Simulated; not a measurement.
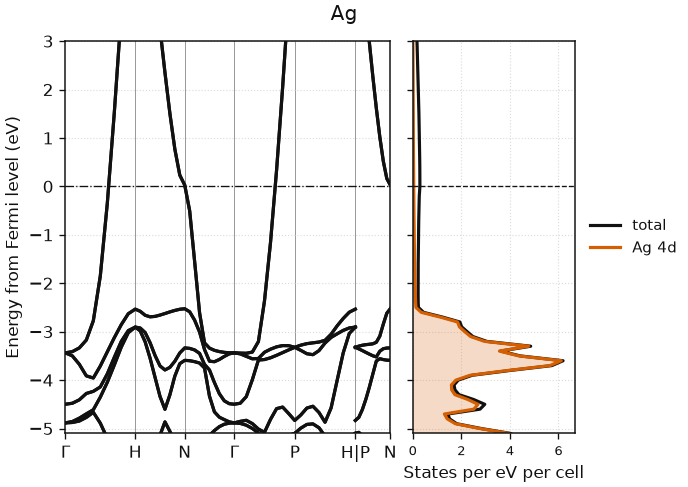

Band structure and density of states. Energies are counted from the Fermi level. The partial curves are projected on Löwdin-orthogonalised atomic shells; they sum to less than the total at higher energies, where shells without a projector contribute.

The input:

```
crystal:
  lattice:
    - [-1.6516097112, 1.6516097112, 1.6516097112]
    - [1.6516097112, -1.6516097112, 1.6516097112]
    - [1.6516097112, 1.6516097112, -1.6516097112]
  atoms:
    - { symbol: Ag, position: [0.0, 0.0, 0.0] }
basis:
  ecutwfc: 600
  ecutrho_ratio: 5
kpoints:
  mp_grid: { grid: [18, 18, 18] }
  band_path:
    path:
      - [[0.0, 0.0, 0.0], [0.5, -0.5, 0.5], [0.0, 0.0, 0.5], [0.0, 0.0, 0.0], [0.25, 0.25, 0.25], [0.5, -0.5, 0.5]]
      - [[0.25, 0.25, 0.25], [0.0, 0.0, 0.5]]
    npoints: 10
hamiltonian:
  xc: pbe
scf:
  occupations: { method: gaussian, width: 0.05 }
  n_extra_bands: 21
output:
  forces: true
  stress: true
  eigenvalues: true
  populations: true
  dos: { projected: true, de: 0.02, nscf_kmesh: { grid: [27, 27, 27] } }
  bader: true
magnetization:
  noncollinear: true
  spin_orbit: true
checkpoint:
  read: start.run
  write: ck
  compress: false
  write_wavefunctions: false
  write_every: 100000
```

**Does this material conduct, going by its bands?**

A metal: 2 spinor bands cross the Fermi level along this path (the two partners of a degenerate pair count as two).

**What is the density of states at the Fermi level?**

The density of states at the Fermi level is about 0.29 per eV and cell (mean within 0.25 eV).

Run time: the PBE single point with spin-orbit coupling behind this took 21 s on 4 threads (processor not recorded). The program was a development build.
